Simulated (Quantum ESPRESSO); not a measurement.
**Sc2AsP (invented, CuAu-ordered zincblende type): deformation potentials from strained cells**

Aim: how do the band edges of Sc2AsP (invented, CuAu-ordered zincblende type) move and split under small strains? The cell was relaxed beforehand at this level; its volume lies 26.8 % under that of the starting entry.

Method: DFT PBEsol, scalar-relativistic, plane waves, GBRV ultrasoft pseudopotentials, in Quantum ESPRESSO 7.5.

## (1) The starting structure

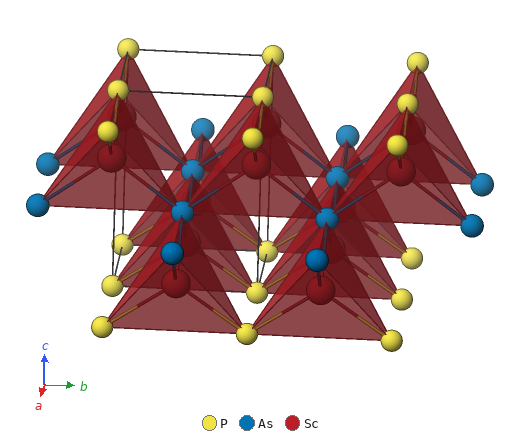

The cell as given, slightly off an axis (phosphorus yellow, arsenic blue, scandium red). 2×2×1 cells are drawn. Some periodic images of atoms are drawn too.

## (2) Ground state

The self-consistent density of the unstrained cell, on which its band runs build.

Input file scf.in:

```
 &control
    calculation='scf',
    prefix='x',
    outdir='./tmp',
    pseudo_dir='./pseudo',
    tprnfor=.true.,
    tstress=.true.,
 /
 &system
    ibrav=0,
    nat=4,
    ntyp=3,
    ecutwfc=40.0,
    ecutrho=240.0,
    occupations='fixed',
    nbnd=18,
 /
 &electrons
    conv_thr=1.0d-12,
    mixing_beta=0.7,
    electron_maxstep=100,
 /
ATOMIC_SPECIES
 P      30.9738  P.upf
 As     74.9216  As.upf
 Sc     44.9559  Sc.upf
CELL_PARAMETERS angstrom
     4.218539363    0.000000000    0.000000000
     0.000000000    4.218539363    0.000000000
     0.000000000    0.000000000    5.928812734
ATOMIC_POSITIONS crystal
 P      0.000000000   0.000000000   0.000000000
 As     0.500000000   0.500000000   0.500000000
 Sc     0.000000000   0.500000000   0.240185600
 Sc     0.500000000   0.000000000   0.759814400
K_POINTS automatic
 6 6 4 0 0 0
```

Run with:

```
$ OMP_NUM_THREADS=1 mpirun -n 4 pw.x -nk 4 -in scf.in > scf.out
```

Log:

```text
Program PWSCF v.7.5

     This program is part of the open-source Quantum ESPRESSO suite
     for quantum simulation of materials; please cite
         "P. Giannozzi et al., J. Phys.:Condens. Matter 21 395502 (2009);
         "P. Giannozzi et al., J. Phys.:Condens. Matter 29 465901 (2017);
         "P. Giannozzi et al., J. Chem. Phys. 152 154105 (2020);
     in publications or presentations arising from this work. More details at

     Message from routine setup:
[...]
Total force =     0.000011     Total SCF correction =     0.000000

     Computing stress (Cartesian axis) and pressure

          total   stress  (Ry/bohr**3)                   (kbar)     P=       -0.66
  -0.00000448   0.00000000   0.00000000           -0.66        0.00        0.00
   0.00000000  -0.00000448   0.00000000            0.00       -0.66        0.00
   0.00000000   0.00000000  -0.00000449            0.00        0.00       -0.66

     Writing all to output data dir ./tmp/x.save/ :
     XML data file, charge density, pseudopotentials, collected wavefunctions

   JOB DONE.
[key lines of the parts left out:]
!    total energy              =    -244.20260315 Ry
convergence has been achieved in  19 iterations
```

Elapsed: 19 s, on 4 MPI ranks of Arm Neoverse V2, shared host; peak memory 0.11 GiB; 77 s of CPU time.

Numbers from this step:

* free energy: -3322.5457 eV
* energy per atom: -830.6364 eV
* volume per atom: 26.38 Å³
* pressure: -0.066 GPa
* gap on the ground-state mesh: 1.347 eV

At this level the gap is 1.35 eV on the k-mesh of the self-consistent run, which can miss the band edges.

## (3) Curvature at the band edges

Central differences along 13 directions give the curvature at each extremum. Two step lengths are used, which the caption names.

Input file bands.in:

```
 &control
  verbosity = 'high'
    calculation='bands',
    prefix='x',
    outdir='./tmp',
    pseudo_dir='./pseudo',
 /
 &system
  nbnd = 26
    ibrav=0,
    nat=4,
    ntyp=3,
    ecutwfc=40.0,
    ecutrho=240.0,
    occupations='fixed',
 /
 &electrons
  diago_full_acc = .true.
  diago_thr_init = 1.0d-9
    conv_thr=1.0d-12,
    mixing_beta=0.7,
    electron_maxstep=100,
 /
ATOMIC_SPECIES
 P      30.9738  P.upf
 As     74.9216  As.upf
 Sc     44.9559  Sc.upf
CELL_PARAMETERS angstrom
     4.218539363    0.000000000    0.000000000
     0.000000000    4.218539363    0.000000000
     0.000000000    0.000000000    5.928812734
ATOMIC_POSITIONS crystal
 P      0.000000000   0.000000000   0.000000000
 As     0.500000000   0.500000000   0.500000000
 Sc     0.000000000   0.500000000   0.240185600
 Sc     0.500000000   0.000000000   0.759814400
K_POINTS crystal
 212
  -0.500000000 -0.500000000  0.000000000 1
  -0.473143944 -0.500000000  0.000000000 1
  -0.500000000 -0.473143944  0.000000000 1
  -0.500000000 -0.500000000  0.037743994 1
  -0.481009901 -0.481009901  0.000000000 1
  -0.481009901 -0.518990099  0.000000000 1
  -0.481009901 -0.500000000  0.026689034 1
  -0.481009901 -0.500000000 -0.026689034 1
      [... 204 more points cut here ...]
```

Run with:

```
$ OMP_NUM_THREADS=1 mpirun -n 4 pw.x -nk 4 -in bands.in > bands.out
```

Log:

```text
[banner, memory and clock lines left out]
Program PWSCF v.7.5

     Atomic positions and unit cell read from directory:
     ./tmp/x.save/

     Message from routine setup:
     using ibrav=0 with symmetry is DISCOURAGED, use correct ibrav instead

     G-vector sticks info

     bravais-lattice index     =            0
     lattice parameter (alat)  =       7.9719  a.u.
     unit-cell volume          =     712.0140 (a.u.)^3
     number of atoms/cell      =            4
     number of atomic types    =            3
     number of electrons       =        32.00
[...]
k =-0.4731-0.5000 0.0000 (  3064 PWs)   bands (ev):

[...]
k =-0.5000-0.4731 0.0000 (  3064 PWs)   bands (ev):

[...]
k =-0.5000-0.5000 0.0269 (  3048 PWs)   bands (ev):

[...]
8.5640   8.6754

     [... levels at further points cut ...]
          k =-0.4690-0.5310-0.0310 (  3079 PWs)   bands (ev):

[...]
-3.4789  -2.9391   2.6853   2.6912   4.7853   4.8141   4.8340   4.8399
     6.2349   6.4222   7.8918   7.9542   8.2373   8.2766   8.3877   8.5800
     8.5953   8.7216

     XML data file, pseudopotentials, collected wavefunctions
```

The job ended after 69 s (4 MPI ranks; peak memory 0.09 GiB).

This step gave:

| Quantity | Value |
| --- | --- |
| gap | 1.347 eV |
| least direct gap at the extrema | 1.376 eV |

Principal masses from central differences at 0.008 and 0.03 1/Å; none where several bands meet, where no mass tensor could be fitted or where the gap at the point is too small for a parabola; 0.04 and 0.08 1/Å away from Γ, extrapolated to zero step, since the plane-wave count jumps with k. Band extrema:

```
      band  point    k1    k2  k3  valleys in the zone  degeneracy  E - E_VBM (eV)  direct gap there (eV)  m1 (m_e)  m2 (m_e)  m3 (m_e)  DOS mass of one valley (m_e)  conductivity mass (m_e)  non-parabolicity (1/eV)
conduction      M  -0.5  -0.5   0                    1           1           1.347                  1.376      2.12      2.12      2.85                          2.34                     2.32                        -
conduction      Γ     0     0   0                    1           1           1.446                  1.446      1.79      3.23      3.23                          2.65                     2.55                        -
   valence      Γ     0     0   0                    1           2               0                  1.446         -         -         -                             -                        -                        -
   valence      M  -0.5  -0.5   0                    1           1         -0.0287                  1.376      1.43      1.43      2.59                          1.75                     1.68                        -
```

The refined gap is 1.347 eV, within a few meV of the value on the ground-state mesh.

## (4) Ground state of the strained cell: uniform, +1 %

Uniform scaling of the cell gives the volume potentials and the stiffness against it.

The cell differs from the one that the last finished run ended in (a 4.219 → 4.261 Å, b 4.219 → 4.261 Å, c 5.929 → 5.988 Å).

Input file relax.in:

```
 &control
    calculation='relax',
    prefix='x',
    outdir='./tmp',
    pseudo_dir='./pseudo',
    tprnfor=.true.,
    tstress=.true.,
    forc_conv_thr=1.5d-04,
    etot_conv_thr=1.0d-06,
    nstep=40,
 /
 &system
    ibrav=0,
    nat=4,
    ntyp=3,
    ecutwfc=40.0,
    ecutrho=240.0,
    occupations='fixed',
    nbnd=18,
 /
 &electrons
    conv_thr=1.0d-10,
    mixing_beta=0.7,
    electron_maxstep=100,
 /
 &ions
 /
ATOMIC_SPECIES
 P      30.9738  P.upf
 As     74.9216  As.upf
 Sc     44.9559  Sc.upf
CELL_PARAMETERS angstrom
     4.260724757    0.000000000    0.000000000
     0.000000000    4.260724757    0.000000000
     0.000000000    0.000000000    5.988100861
ATOMIC_POSITIONS crystal
 P      0.000000000   0.000000000   0.000000000
 As     0.500000000   0.500000000   0.500000000
 Sc     0.000000000   0.500000000   0.240185600
 Sc     0.500000000   0.000000000   0.759814400
K_POINTS automatic
 4 4 4 0 0 0
```

Run with:

```
$ OMP_NUM_THREADS=1 mpirun -n 4 pw.x -nk 4 -in relax.in > relax.out
```

Log:

```text
[banner, memory and clock lines left out]
Program PWSCF v.7.5

     Message from routine setup:
     using ibrav=0 with symmetry is DISCOURAGED, use correct ibrav instead

     G-vector sticks info

     bravais-lattice index     =            0
     lattice parameter (alat)  =       8.0516  a.u.
     unit-cell volume          =     733.5888 (a.u.)^3
     number of atoms/cell      =            4
     number of atomic types    =            3
     number of electrons       =        32.00
[...]
(criteria: energy <  1.0E-06 Ry, force <  1.5E-04 Ry/Bohr)

     End of BFGS Geometry Optimization

     Final energy             =    -244.2012663322 Ry
Begin final coordinates

ATOMIC_POSITIONS (crystal)
P                0.0000000000        0.0000000000        0.0000000000
As               0.5000000000        0.5000000000        0.5000000000
Sc               0.0000000000        0.5000000000        0.2401856000
Sc               0.5000000000        0.0000000000        0.7598144000
End final coordinates

     XML data file, charge density, pseudopotentials, collected wavefunctions
[key lines of the parts left out:]
!    total energy              =    -244.20126633 Ry
convergence has been achieved in  15 iterations
```

The job ended after 12 s (4 MPI ranks; peak memory 0.16 GiB; 46 s of CPU time).

No atom moved by 0.005 Å in the relaxation.

A gap read on the k-mesh alone can miss the band edges.

## (5) Strained cell: uniform, +1 %

The levels at the band extrema in this cell.

Input file bands.in:

```
 &control
  verbosity = 'high'
    calculation='bands',
    prefix='x',
    outdir='./tmp',
    pseudo_dir='./pseudo',
 /
 &system
  nbnd = 24
    ibrav=0,
    nat=4,
    ntyp=3,
    ecutwfc=40.0,
    ecutrho=240.0,
    occupations='fixed',
 /
 &electrons
  diago_full_acc = .true.
  diago_thr_init = 1.0d-9
    conv_thr=1.0d-10,
    mixing_beta=0.7,
    electron_maxstep=100,
 /
 ATOMIC_SPECIES
 P      30.9738  P.upf
 As     74.9216  As.upf
 Sc     44.9559  Sc.upf
CELL_PARAMETERS angstrom
     4.260724757    0.000000000    0.000000000
     0.000000000    4.260724757    0.000000000
     0.000000000    0.000000000    5.988100861
ATOMIC_POSITIONS crystal
 P      0.000000000   0.000000000   0.000000000
 As     0.500000000   0.500000000   0.500000000
 Sc     0.000000000   0.500000000   0.240185600
 Sc     0.500000000   0.000000000   0.759814400
K_POINTS crystal
 3
   0.500000000  0.500000000  0.000000000 1
   0.000000000  0.000000000  0.000000000 1
   0.000000000  0.000000000  0.000000000 1
```

Run with:

```
$ OMP_NUM_THREADS=1 mpirun -n 4 pw.x -nk 4 -in bands.in > bands.out
```

Log:

```text
[banner, memory and clock lines left out]
Program PWSCF v.7.5

     Atomic positions and unit cell read from directory:
     ./tmp/x.save/

     Message from routine setup:
     using ibrav=0 with symmetry is DISCOURAGED, use correct ibrav instead

     Message from routine divide_et_impera:
     suboptimal parallelization: some nodes have no k-points

     G-vector sticks info

     bravais-lattice index     =            0
     lattice parameter (alat)  =       8.0516  a.u.
     unit-cell volume          =     733.5888 (a.u.)^3
     number of atoms/cell      =            4
[...]
k = 0.5000 0.5000 0.0000 (  3168 PWs)   bands (ev):

   -43.8942 -43.8942 -22.6438 -22.6214 -22.6208 -22.6127 -22.6127 -22.5974
    -3.7194  -3.1810   2.4723   2.4723   4.5628   4.5628   4.5667   4.5748
     5.9802   6.1681   7.5897   7.5897   7.9433   7.9433   7.9706   8.1765

          k = 0.0000 0.0000 0.0000 (  3123 PWs)   bands (ev):

[...]
k = 0.0000 0.0000 0.0000 (  3123 PWs)   bands (ev):

[...]
-4.5094  -3.3858   2.4921   4.0083   4.0083   4.0776   4.6051   4.6051
     6.0766   7.3333   7.3800   7.6183   7.9527   8.1473   8.1473   8.3438

     XML data file, pseudopotentials, collected wavefunctions
```

Elapsed: 2.5 s, on 4 MPI ranks; peak memory 0.16 GiB.

From the highest filled level of the list; bands 1 to 16 are filled. Levels at the listed points:

```
 k1   k2  k3  band 14 (eV)  band 15 (eV)  band 16 (eV)  band 17 (eV)  band 18 (eV)  band 19 (eV)
0.5  0.5   0       -0.0424       -0.0385       -0.0303         1.375         1.563         2.985
  0    0   0       -0.5276             0             0         1.472         2.728         2.775
  0    0   0       -0.5276             0             0         1.472         2.728         2.775
```

## (6) Ground state of the strained cell: uniform, -1 %

The opposite sign, so that central differences cancel the even orders.

The cell differs from the one that the last finished run ended in (a 4.261 → 4.176 Å, b 4.261 → 4.176 Å, c 5.988 → 5.870 Å).

relax.in, as its differences from that of step 4:

```diff
@@ -32,5 +32,5 @@
 CELL_PARAMETERS angstrom
-     4.260724757    0.000000000    0.000000000
-     0.000000000    4.260724757    0.000000000
-     0.000000000    0.000000000    5.988100861
+     4.176353969    0.000000000    0.000000000
+     0.000000000    4.176353969    0.000000000
+     0.000000000    0.000000000    5.869524607
 ATOMIC_POSITIONS crystal
```

Run with:

```
$ OMP_NUM_THREADS=1 mpirun -n 4 pw.x -nk 4 -in relax.in > relax.out
```

Log:

```text
[banner, memory and clock lines left out]
Program PWSCF v.7.5

     Message from routine setup:
     using ibrav=0 with symmetry is DISCOURAGED, use correct ibrav instead

     G-vector sticks info

     bravais-lattice index     =            0
     lattice parameter (alat)  =       7.8922  a.u.
     unit-cell volume          =     690.8665 (a.u.)^3
     number of atoms/cell      =            4
     number of atomic types    =            3
     number of electrons       =        32.00
[...]
(criteria: energy <  1.0E-06 Ry, force <  1.5E-04 Ry/Bohr)

     End of BFGS Geometry Optimization

     Final energy             =    -244.2011594821 Ry
Begin final coordinates

ATOMIC_POSITIONS (crystal)
P                0.0000000000        0.0000000000        0.0000000000
As               0.5000000000        0.5000000000        0.5000000000
Sc               0.0000000000        0.5000000000        0.2401856000
Sc               0.5000000000        0.0000000000        0.7598144000
End final coordinates

     XML data file, charge density, pseudopotentials, collected wavefunctions
[key lines of the parts left out:]
!    total energy              =    -244.20115948 Ry
convergence has been achieved in  14 iterations
```

The job ended after 9.1 s (4 MPI ranks; peak memory 0.16 GiB).

No atom moved by 0.005 Å in the relaxation.

## (7) Strained cell: uniform, -1 %

bands.in, as its differences from that of step 5:

```diff
@@ -28,5 +28,5 @@
 CELL_PARAMETERS angstrom
-     4.260724757    0.000000000    0.000000000
-     0.000000000    4.260724757    0.000000000
-     0.000000000    0.000000000    5.988100861
+     4.176353969    0.000000000    0.000000000
+     0.000000000    4.176353969    0.000000000
+     0.000000000    0.000000000    5.869524607
 ATOMIC_POSITIONS crystal
```

Run with:

```
$ OMP_NUM_THREADS=1 mpirun -n 4 pw.x -nk 4 -in bands.in > bands.out
```

Log:

```text
[banner, memory and clock lines left out]
Program PWSCF v.7.5

     Atomic positions and unit cell read from directory:
     ./tmp/x.save/

     Message from routine setup:
     using ibrav=0 with symmetry is DISCOURAGED, use correct ibrav instead

     Message from routine divide_et_impera:
     suboptimal parallelization: some nodes have no k-points

     G-vector sticks info

     bravais-lattice index     =            0
     lattice parameter (alat)  =       7.8922  a.u.
     unit-cell volume          =     690.8665 (a.u.)^3
     number of atoms/cell      =            4
[...]
k = 0.5000 0.5000 0.0000 (  2976 PWs)   bands (ev):

   -43.1342 -43.1342 -21.9136 -21.8927 -21.8826 -21.8749 -21.8749 -21.8607
    -3.2169  -2.6748   2.8751   2.8751   5.1224   5.1224   5.1280   5.1338
     6.4766   6.6676   8.2890   8.2890   8.6627   8.6627   8.6660   8.8993

          k = 0.0000 0.0000 0.0000 (  2943 PWs)   bands (ev):

[...]
k = 0.0000 0.0000 0.0000 (  2943 PWs)   bands (ev):

[...]
-4.1223  -2.8866   2.8935   4.4942   4.4942   4.5592   5.1610   5.1610
     6.5775   7.9776   8.0304   8.3263   8.6728   8.8635   8.8635   9.1552

     XML data file, pseudopotentials, collected wavefunctions
```

Wall time 2.1 s (4 MPI ranks); peak memory 0.16 GiB; 8.2 s of CPU time.

From the highest filled level of the list; bands 1 to 16 are filled. Levels at the listed points:

```
 k1   k2  k3  band 14 (eV)  band 15 (eV)  band 16 (eV)  band 17 (eV)  band 18 (eV)  band 19 (eV)
0.5  0.5   0       -0.0386       -0.0329       -0.0271         1.316         1.507         3.128
  0    0   0       -0.6018             0             0         1.417         2.817         2.869
  0    0   0       -0.6018             0             0         1.417         2.817         2.869
```

## (8) Ground state of the strained cell: along x, +1 %

A stretch along x gives the potentials and stresses for that axis.

The cell differs from the one that the last finished run ended in (a 4.176 → 4.261 Å, b 4.176 → 4.219 Å, c 5.870 → 5.929 Å).

relax.in, as its differences from that of step 6:

```diff
@@ -32,5 +32,5 @@
 CELL_PARAMETERS angstrom
-     4.176353969    0.000000000    0.000000000
-     0.000000000    4.176353969    0.000000000
-     0.000000000    0.000000000    5.869524607
+     4.260724757    0.000000000    0.000000000
+     0.000000000    4.218539363    0.000000000
+     0.000000000    0.000000000    5.928812734
 ATOMIC_POSITIONS crystal
```

Run with:

```
$ OMP_NUM_THREADS=1 mpirun -n 4 pw.x -nk 4 -in relax.in > relax.out
```

Log:

```text
[banner, memory and clock lines left out]
Program PWSCF v.7.5

     Message from routine setup:
     using ibrav=0 with symmetry is DISCOURAGED, use correct ibrav instead

     G-vector sticks info

     bravais-lattice index     =            0
     lattice parameter (alat)  =       8.0516  a.u.
     unit-cell volume          =     719.1342 (a.u.)^3
     number of atoms/cell      =            4
     number of atomic types    =            3
     number of electrons       =        32.00
[...]
bfgs converged in   5 scf cycles and   4 bfgs steps
     (criteria: energy <  1.0E-06 Ry, force <  1.5E-04 Ry/Bohr)

     End of BFGS Geometry Optimization

     Final energy             =    -244.2024231097 Ry

     File ./tmp/x.bfgs deleted, as requested
Begin final coordinates

ATOMIC_POSITIONS (crystal)
[...]
Sc               0.0000000000        0.5000000000        0.2412299769
Sc               0.5000000000        0.0000000000        0.7609689299
End final coordinates

     XML data file, charge density, pseudopotentials, collected wavefunctions
[key lines of the parts left out:]
!    total energy              =    -244.20242311 Ry
convergence has been achieved in   7 iterations
```

Wall time 46 s (4 MPI ranks); peak memory 0.16 GiB; 3.1 min of CPU time.

Relaxation path:

```
step  energy less that of the first step (eV)  largest force (eV/Å)
   1                                   0.0000                0.0876
   2                                  -0.0005                0.0645
   3                                  -0.0009                0.0392
   4                                  -0.0011                0.0018
   5                                  -0.0011                0.0007
```

Final coordinates:

```xyz
4
Lattice="4.2607 0.0000 0.0000 0.0000 4.2185 0.0000 0.0000 0.0000 5.9288" Properties=species:S:1:pos:R:3 pbc="T T T"
P     0.0000    0.0000   -0.0066
As    2.1304    2.1093    2.9580
Sc    0.0000    2.1093    1.4302
Sc    2.1304    0.0000    4.5116
```

The relaxation ends 0.3 meV an atom lower, with a largest force of 6.9e-4 eV/Å.

[end of part 1 of 3]

[Launcher and loader lines and one remark on files are left out of these logs.]

[Logs are printed without paths, hosts, clocks, repeated set-up lines and the standing remarks that a program may print on its own settings, such as how far it seeks lower states.]

[Hosts, paths, dates, database ids (printed as entryN), source tags and the programs' standing remarks are cut or masked in the printed files.]
